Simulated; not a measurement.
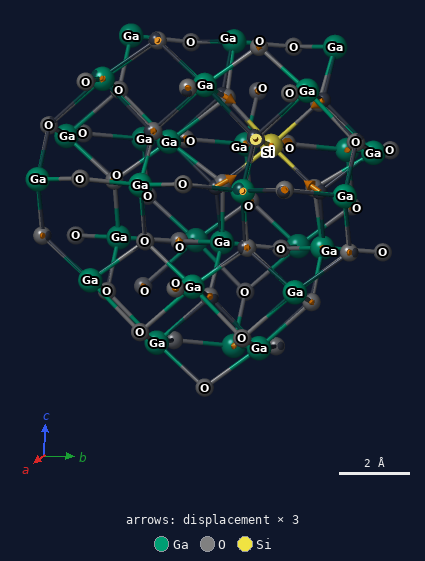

A relaxation of a defect cell of composition Ga47O72Si. The starting structure is drawn faded, the final one solid; orange arrows show the displacements, 3 times their true length.

A ball-and-stick model of the atoms within 5.8 Å of the atom that moves most (axes of the cell of the calculation (origin shifted)), seen slightly off an axis.

These are results of an electronic-structure code, DFT, PBEsol, PAW, plane waves, not measurements. (plane-wave cutoff 420 eV; k-point mesh 1 × 1 × 1; mesh shifted by (0.25, 0.25, 0.25); collinear spin; atoms relaxed in a fixed cell; force threshold 0.03 eV/Å; at most 80 steps)

> What did the optimiser do to the structure, and how much energy did it gain?

An O atom moves most: 0.24 Å roughly along [0 2 1]. Largest moves by element: O 0.24 Å, Ga 0.07 Å, Si 0.05 Å. The cell doesn't change. Among the contacts that change: O–Si 1.990 → 1.789 Å, O–Si 2.092 → 1.894 Å, O–Si 2.034 → 1.853 Å, O–Si 2.058 → 1.893 Å. Bond angles that change, for instance: O–Ga–O 83.6° → 72.2°, O–Ga–O 82.3° → 72.2°, Ga–O–Si 120.5° → 128.9°. The energy falls by 2.687 eV per cell of the calculation in 5 geometry steps. The largest force component goes from 2.5 to 0.014 eV/Å. The program noted that the starting moments weren't kept.

The PBEsol relaxation behind this (120 atoms in its input) took 20 s of wall time on one NVIDIA GB300 GPU, with 8 threads of Arm Neoverse V2. Launch command: `dft run in.yaml --threads 8 --pin off --max-ram 118750MiB --runs-dir r --events-out ev --progress --plain --backend cuda --devices 0,`. The host was shared with other jobs. The program was a development build.
